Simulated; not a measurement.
# Electron bands of MgO

A single layer of MgO with a hexagonal cell, flat, a = 3.276 Å in the plane. The plot shows bands calculated with the PBEsol functional (a plane-wave cutoff of 420 eV and 6 × 6 × 1 k-points). Dots are the computed points. Zero is the top of the valence band.

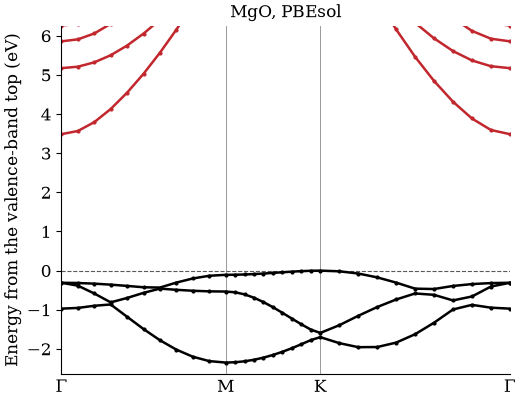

## Questions

1. Where on the path is the highest filled state?
2. Where is the bottom of the conduction band?
3. Is the gap on this path direct, and how large is it?

## Answers

1. At K.
2. At Γ.
3. Indirect, 3.49 eV; the smallest vertical gap is 3.80 eV.

Gaps from PBEsol tend to fall short of measured ones, often by a third or more.

The run (SCF and bands, PBEsol, MgO, 2 atoms, k-mesh 6×6×1, cutoff 420 eV) took 1.5 s on 4 threads of Arm Neoverse V1, shared host.
